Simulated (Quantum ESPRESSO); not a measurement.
# Band gap under strain: H-CC-F chair monolayer

Runs of an H-CC-F chair monolayer, by PBE in Quantum ESPRESSO; each point is a run of its own.

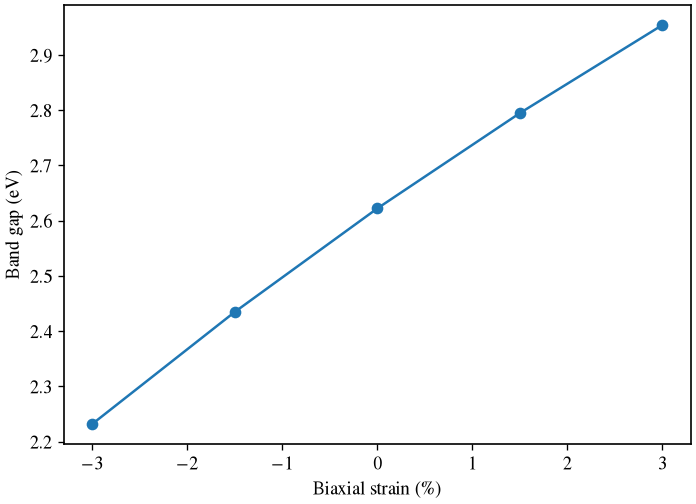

The gap is 2.62 eV in the starting cell, from which the strain counts, 2.23 eV at −3 % and 2.95 eV at +3 %. The gaps are taken between the mesh's k-points, so a finer mesh can make them a little smaller.

```
Biaxial strain (%)  Band gap (eV)
                −3           2.23
              −1.5           2.43
                 0           2.62
               1.5           2.79
                 3           2.95
```

Unless a measurement is named, the values are calculated.

Cost of the run (Quantum ESPRESSO, whole script of 5 runs, PBE, HC2F, k-mesh 18×18×1, cutoff 74 Ry): 5.1 min of wall time on 2 MPI ranks of Arm Neoverse V2, shared host.

[This study's Quantum ESPRESSO runs used version 7.5.]
